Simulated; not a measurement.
# Run report: SbB$_{2}$N, single-point calculation (part 1 of 2)

System: SbB$_{2}$N (8 atoms in the cell).
Method: DFT, PBE with spin-orbit coupling, plane waves, PAW.

The structure was built on a prototype by a generator; it need not be a known phase. The geometry comes from this level: r2SCAN.

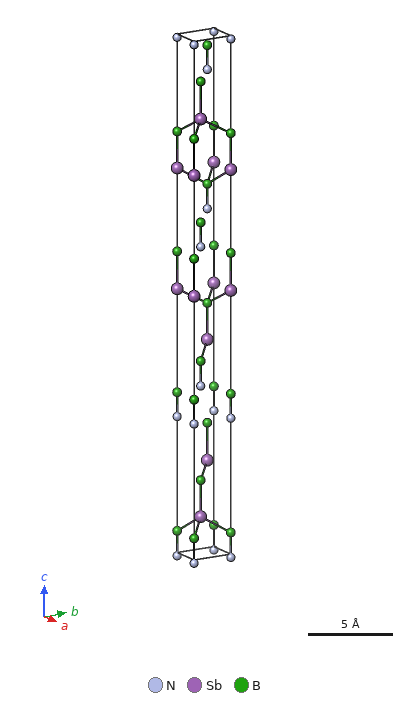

Fig. 1: The input geometry (ball-and-stick view of the cell 3 times as large as that of the calculation, set on its symmetry axes, seen slightly off an axis).

### Input
```yaml
crystal:
  lattice:
    - [1.6418844823, 0.9479424478, 10.452337895]
    - [-1.6418844823, 0.9479424478, 10.452337895]
    - [0.0, -1.8958848957, 10.452337895]
  atoms:
    - { symbol: "N", position: [0.0063176782, 0.0063176782, 0.0063176782] }
    - { symbol: "N", position: [0.7378076417, 0.7378076417, 0.7378076417] }
    - { symbol: Sb, position: [0.4914128295, 0.4914128295, 0.4914128295] }
    - { symbol: Sb, position: [0.2583770982, 0.2583770982, 0.2583770982] }
    - { symbol: B, position: [0.6908590063, 0.6908590063, 0.6908590063] }
    - { symbol: B, position: [0.4190706876, 0.4190706876, 0.4190706876] }
    - { symbol: B, position: [0.1879137809, 0.1879137809, 0.1879137809] }
    - { symbol: B, position: [0.9582412779, 0.9582412779, 0.9582412779] }
kpoints:
  mp_grid: { grid: [10, 10, 10] }
  band_path:
    path:
      - [0.0, 0.0, 0.0]
      - [-0.5, -0.5, -0.5]
      - [-0.5, -0.1721500146, -0.8278499854]
      - [-0.1721500146, 0.1721500146, -0.5]
      - [0.0, 0.0, -0.5]
      - [0.0, 0.3360750073, -0.3360750073]
      - [-0.3360750073, 0.0, -0.6639249927]
      - [-0.5, 0.0, -0.5]
      - [-0.15, 0.0, -0.15]
      - [0.3, 0.3, 0.4]
    npoints: 1
hamiltonian:
  xc: pbe
scf:
  occupations: { method: fermi_dirac, width: 0.02 }
  n_extra_bands: 12
magnetization:
  noncollinear: true
  spin_orbit: true
output:
  forces: true
  stress: true
  eigenvalues: true
  write_density: true
  write_potential: true
  elf: true
  volumetric_format: npy
```

Run on 4 threads of INTEL XEON PLATINUM @ 2.30GHz (Emerald Rapids), 24 GiB of memory available, shared host.

Run as:
```bash
dft run input.yaml --threads 4 --pin off --max-ram 6451MiB --backend cpu --events-out ev --progress --plain --runs-dir out
```

### The program's output
```
basis.fft_grid_basis auto: the FFT boxes are laid along the combinations [[1, -1, 0], [0, 1, 0], [0, -1, 1]] of the cell's own vectors, 3.284, 10.623 and 3.284 Å long. The dense box has 24×72×24 points. Along the cell's own vectors, as sized, it would have 72×72×72, 9.00 times as many. Of the 6 symmetry operations that the crystal satisfies within crystal.symmetry.tolerance (time reversal apart; of a slab, those that keep its plane) the dense box along the cell's own vectors carries 6, and the one as laid loses 4 of those. basis.fft_grid_basis: typed keeps the cell's own vectors: state it where this run's energies or levels are differenced outside the engine with another run's, or held beside a run that keeps those vectors. Those combinations have planes normal to reciprocal vector 3, as the cell's own vectors have. Each planar average written beside output.write_density, output.write_potential has a row for each plane of the box: 24. The volumetric files lie along those combinations, not along the cell's own vectors: a cube or XSF file states them, and fields.json those of NumPy files.
scf.n_extra_bands = 12 over 52 filled bands (N_el = 52.0): the run solves 64 bands
Engine: dft, x86_64-unknown-linux-gnu
Pseudopotentials: kind: paw_fr
Pseudopotential: N, paw_fr, valence charge 5, recommended cutoff 420 eV (normal), N.paw#standard-fr
Pseudopotential: Sb, paw_fr, valence charge 15, recommended cutoff 420 eV (normal), Sb.paw#standard-fr
Pseudopotential: B, paw_fr, valence charge 3, recommended cutoff 420 eV (normal), B.paw#standard-fr
Functional definition: PBE
  parameter kappa = 0.804
  parameter beta = 0.06672455060314922
  exchange = pbe_x(kappa = kappa, mu = beta*pi^2/3)
  correlation = pbe_c(beta = beta)
non-collinear run that drives no moment, with spin-orbit: no starting moment large enough to seed its density (crystal.atoms[].spin), no starting occupations that ask for one, no magnetisation constraint and no magnetic field, so the semilocal B_xc is pinned to zero
Crystal: 8 atoms, lattice volume = 97.609 Å³
Basis set: ecut = 420 eV, 1943 PW (Γ), FFT grids on a1−a2, a2, −a2+a3, exchange–correlation on 48×144×48 points (8 copies of the dense FFT grid, shifted against one another)
Bands: 64, of which v1, the nominal top of the filled ones, is band 52 counted from 1 (51 counted from 0)
Symmetry: 6 space group operations + 6 with time reversal
Magnetic group: BNS 160.66 (UNI 1296), of the structure as read, at distance tolerance 4.6e-5 Å
k-points: 116 of 1000 (time reversal used)
Projection manifold: j_resolved (fully-relativistic pseudo-atomic orbitals)
Non-local potential: N, projectors of the file, l = 0: 2, l = 1: 4, l = 2: 2
Non-local potential: Sb, projectors of the file, l = 0: 2, l = 1: 4, l = 2: 4, l = 3: 4
Non-local potential: B, projectors of the file, l = 0: 2, l = 1: 4, l = 2: 2
PAW form: soft (Blöchl's): semilocal exchange-correlation on the pseudo side does not see the compensation charge
PAW one-centre angular grid: N, 110 points (default); XC on 64 Gauss nodes
PAW one-centre angular grid: Sb, 590 points (default); XC on 96 Gauss nodes
PAW one-centre angular grid: B, 110 points (default); XC on 64 Gauss nodes
Initial density: superposition of atomic densities (chi_scale 0.1, normalization cell, long waves of neutral atoms (reshape's long-wave potential 3.23 eV rms, cloud 2.10 Å wide))
Initial wavefunctions: pseudopotential atomic-orbital guess
Functional: x = pbe(κ = 0.804, μ = 0.2195149727645171), c = pbe(β = 0.06672455060314922)
SCF iter   1: F=—  HF=-14363.234030 eV  |F-HF|=—  |Δ(HF+E_count)|=         —  Δρ=8.44e-2  dr2=1.39e1  dr2_m=0.00e0 (ungated)  ethr=3.10e-3  |M|=0.00e0 ∫|m|=0.00e0 μB  |m|>n=0.0e0 m-floor=0.0e0 τ_xc=0.0e0  β_m=0.30  ⟨swp⟩=6.9  Hψ=39065  notcnv=0  defer=23
preconditioner: auto → Kerker (q_TF=auto, 2.456 Å⁻¹)  [metal: Δε(μ)=0.011 eV  Ē_g=10.338 eV  σ=0.020 eV  W_gap=0.14  n_scr=32 (ndim 8)  ℏωp=21.3 eV  f_vac=0.000  D(μ)=0.27/eV (n_scr^D=2)]
spin=Noncollinear: Kerker preconditioning applied to the charge; magnetization (m_x, m_y, m_z) channels mix plain (no charge-response kernel on spin).
SCF iter   2: F=—  HF=-14361.640803 eV  |F-HF|=—  |Δ(HF+E_count)|=    1.59e0  Δρ=5.98e-2  dr2=8.07e0  dr2_m=0.00e0 (ungated)  ethr=3.10e-3  |M|=0.00e0 ∫|m|=0.00e0 μB  |m|>n=0.0e0 m-floor=0.0e0 τ_xc=0.0e0  β_m=0.63  ⟨swp⟩=2.6  Hψ=11762  notcnv=0  defer=626
preconditioner: auto → Resta (q_TF=auto, 2.456 Å⁻¹)  ε∞=5.3  [insulator: Δε(μ)=0.120 eV  Ē_g=10.258 eV  σ=0.020 eV  W_gap=0.65  n_scr=32 (ndim 8)  ℏωp=21.3 eV  f_vac=0.000  D(μ)=0.23/eV (n_scr^D=2)  ε∞_Penn≈5.3]
spin=Noncollinear: Resta preconditioning applied to the charge; magnetization (m_x, m_y, m_z) channels mix plain (no charge-response kernel on spin).
SCF iter   3: F=—  HF=-14359.961496 eV  |F-HF|=—  |Δ(HF+E_count)|=    1.68e0  Δρ=1.63e-2  dr2=4.27e-1  dr2_m=0.00e0 (ungated)  ethr=3.10e-3  |M|=0.00e0 ∫|m|=0.00e0 μB  |m|>n=0.0e0 m-floor=0.0e0 τ_xc=0.0e0  β_m=0.62  ⟨swp⟩=4.2  Hψ=19673  notcnv=0  defer=622
SCF iter   4: F=—  HF=-14359.910503 eV  |F-HF|=—  |Δ(HF+E_count)|=   5.10e-2  Δρ=6.94e-3  dr2=9.77e-2  dr2_m=0.00e0 (ungated)  ethr=8.21e-4  |M|=0.00e0 ∫|m|=0.00e0 μB  |m|>n=0.0e0 m-floor=0.0e0 τ_xc=0.0e0  β_m=0.71  ⟨swp⟩=2.9  Hψ=12440  notcnv=0  defer=632
SCF iter   5: F=—  HF=-14359.905174 eV  |F-HF|=—  |Δ(HF+E_count)|=   5.33e-3  Δρ=3.74e-3  dr2=3.37e-2  dr2_m=0.00e0 (ungated)  ethr=1.88e-4  |M|=0.00e0 ∫|m|=0.00e0 μB  |m|>n=0.0e0 m-floor=0.0e0 τ_xc=0.0e0  β_m=0.69  ⟨swp⟩=2.2  Hψ=10282  notcnv=0  defer=632
SCF iter   6: F=—  HF=-14359.902514 eV  |F-HF|=—  |Δ(HF+E_count)|=   2.66e-3  Δρ=1.23e-3  dr2=2.43e-3  dr2_m=0.00e0 (ungated)  ethr=6.48e-5  |M|=0.00e0 ∫|m|=0.00e0 μB  |m|>n=0.0e0 m-floor=0.0e0 τ_xc=0.0e0  β_m=0.69  ⟨swp⟩=2.8  Hψ=10497  notcnv=0  defer=632
SCF iter   7: F=—  HF=-14359.903073 eV  |F-HF|=—  |Δ(HF+E_count)|=   5.59e-4  Δρ=4.01e-4  dr2=1.53e-4  dr2_m=0.00e0 (ungated)  ethr=4.67e-6  |M|=0.00e0 ∫|m|=0.00e0 μB  |m|>n=0.0e0 m-floor=0.0e0 τ_xc=0.0e0  β_m=0.69  ⟨swp⟩=2.0  Hψ=11122  notcnv=0  defer=632
SCF iter   8: F=—  HF=-14359.903184 eV  |F-HF|=—  |Δ(HF+E_count)|=   1.11e-4  Δρ=1.50e-4  dr2=2.50e-5  dr2_m=0.00e0 (ungated)  ethr=2.94e-7  |M|=0.00e0 ∫|m|=0.00e0 μB  |m|>n=0.0e0 m-floor=0.0e0 τ_xc=0.0e0  β_m=0.74  ⟨swp⟩=2.0  Hψ=10558  notcnv=0  defer=632
SCF iter   9: F=—  HF=-14359.903196 eV  |F-HF|=—  |Δ(HF+E_count)|=   1.26e-5  Δρ=4.11e-5  dr2=1.92e-6  dr2_m=0.00e0 (ungated)  ethr=4.81e-8  |M|=0.00e0 ∫|m|=0.00e0 μB  |m|>n=0.0e0 m-floor=0.0e0 τ_xc=0.0e0  β_m=0.77  ⟨swp⟩=2.0  Hψ=11035  notcnv=0  defer=632
SCF iter  10: F=—  HF=-14359.903198 eV  |F-HF|=—  |Δ(HF+E_count)|=   2.00e-6  Δρ=1.49e-5  dr2=2.56e-7  dr2_m=0.00e0 (ungated)  ethr=3.70e-9  |M|=0.00e0 ∫|m|=0.00e0 μB  |m|>n=0.0e0 m-floor=0.0e0 τ_xc=0.0e0  β_m=0.88  ⟨swp⟩=2.0  Hψ=10379  notcnv=0  defer=632
SCF iter  11: F=-14359.903199 eV  HF=-14359.903199 eV  |F-HF|=8.23e-9  |Δ(HF+E_count)|=   2.59e-7  Δρ=5.34e-6  dr2=3.95e-8  dr2_m=0.00e0 (ungated)  ethr=1.92e-10  |M|=0.00e0 ∫|m|=0.00e0 μB  |m|>n=0.0e0 m-floor=0.0e0 τ_xc=0.0e0  ⟨swp⟩=17.7  Hψ=59010  notcnv=0
SCF 1 converged in 11 iterations: F = -14359.903199 eV  dr2 = 3.95e-8
  greatest PAW one-centre occupation: 0.996 electrons in one spin orbital (limit 2), on the Sb atom at site 2 (counted from 0), in its partial waves of l = 2
```

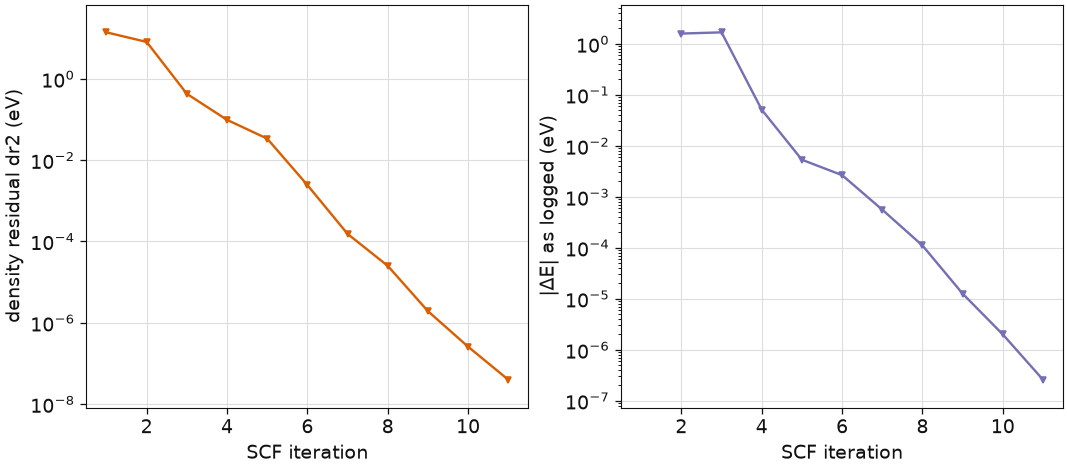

Fig. 2: Convergence of the self-consistent field: density residual dr2 and size of the energy change against the SCF iteration. The residual falls at every step.

```
NSCF: frozen V_eff on 10 k-points
SCF converged after 11 iterations
Magnetization: |M| = 0.0000 μB,  M = (+0.0000, +0.0000, +0.0000) μB
Absolute magnetization: 0.0000 μB (∫|m|)
  site 0: m = (+0.0000, +0.0000, +0.0000) μB, |m| = 0.0000 μB  (R = 0.62 Å)
  site 1: m = (+0.0000, +0.0000, +0.0000) μB, |m| = 0.0000 μB  (R = 0.61 Å)
  site 2: m = (+0.0000, +0.0000, +0.0000) μB, |m| = 0.0000 μB  (R = 0.87 Å)
  site 3: m = (+0.0000, +0.0000, +0.0000) μB, |m| = 0.0000 μB  (R = 0.89 Å)
  site 4: m = (+0.0000, +0.0000, +0.0000) μB, |m| = 0.0000 μB  (R = 0.61 Å)
  site 5: m = (+0.0000, +0.0000, +0.0000) μB, |m| = 0.0000 μB  (R = 0.80 Å)
  site 6: m = (+0.0000, +0.0000, +0.0000) μB, |m| = 0.0000 μB  (R = 0.87 Å)
  site 7: m = (+0.0000, +0.0000, +0.0000) μB, |m| = 0.0000 μB  (R = 0.62 Å)
Free energy (F): -14359.903199 eV
Harris-Foulkes:  -14359.903199 eV  (|F-HF|=8.23e-9)
Internal energy: -14359.902204 eV  (E = F + TS)
E sigma→0 (E₀):  -14359.902701 eV
Entropy (-TS):   -0.000994 eV (-0.124 meV/atom)
Fermi energy:    11.562000 eV
--- Per-component energies (eV) ---
  E_band       = -242.821442
  E_kinetic    = 858.253975
  E_local      = -3905.448271  (includes V_loc(G=0)·N_el)
  E_nonlocal   = 869.935704
  E_hartree    = 1738.057182
  E_xc         = -521.826457
  E_vxc        = -493.132643  (∫ρ·V_xc dr)
  E_paw        = -9730.348921  (= ΣΔE_a)
  E_vpaw       = -1048.547112  (= ΣTr[D̂ρ^β])
  E_aug_tail   = 0.000165  (compensation charges beyond the density's cutoff)
  E_ewald      = -3668.525581
  E_smearing   = -0.000994  (= −TS)
  E_closure    = 0.000000  (closes the sum)
  Σ components = -14359.903199   (vs F -14359.903199, Δ=0.00e0)
--- Forces (eV/Å), atoms counted from 1 ---
  atom   1  N      0.00000000    -0.00000000     0.21920089
  atom   2  N      0.00000000    -0.00000000     0.12462881
  atom   3  Sb    -0.00000000     0.00000000    -0.12584020
  atom   4  Sb     0.00000000    -0.00000000     0.02737576
  atom   5  B     -0.00000000     0.00000000    -0.30367207
  atom   6  B      0.00000000    -0.00000000     0.08559501
  atom   7  B      0.00000000    -0.00000000     0.07803825
  atom   8  B      0.00000000     0.00000000    -0.10532417
  max |Σ_I F_I| component: 2.29e-6 eV/Å
--- Stress (GPa, compression-positive) ---
        1.024106       0.000000      -0.000000
        0.000000       1.024106      -0.000000
       -0.000000      -0.000000       2.382497
  P = ⅓ Tr σ = 1.4769 GPa (14.769 kbar)
--- Band table (eV; the first three rows and the last of 116) ---
  k-point 0: bands = ["-19.0067", "-19.0067", "-18.9687", "-18.9687", "-18.6591", "-18.6591", "-18.6506", "-18.6506", "-17.8044", "-17.8044", "-17.7415", "-17.7415", "-17.7240", "-17.7240", "-17.4556", "-17.4556", "-17.4184", "-17.4184", "-17.3954", "-17.3954", "-7.0946", "-7.0946", "-5.3993", "-5.3993", "-3.5974", "-3.5974", "-2.0000", "-2.0000", "1.4986", "1.4986", "4.7257", "4.7257", "5.1555", "5.1555", "6.4012", "6.4012", "6.4120", "6.4120", "7.8161", "7.8161", "7.8325", "7.8325", "8.6518", "8.6518", "10.4003", "10.4003", "10.9398", "10.9398", "11.1870", "11.1870", "11.2849", "11.2849", "12.4066", "12.4066", "12.6193", "12.6193", "13.7950", "13.7950", "13.9454", "13.9454", "14.0072", "14.0072", "15.8178", "15.8178"]
```

The run behind this (8 atoms in its input) needed 37 s of wall time on 4 threads of Intel Xeon Platinum 8581C (Emerald Rapids). The machine was shared, so the time is rough. The program was a development build.
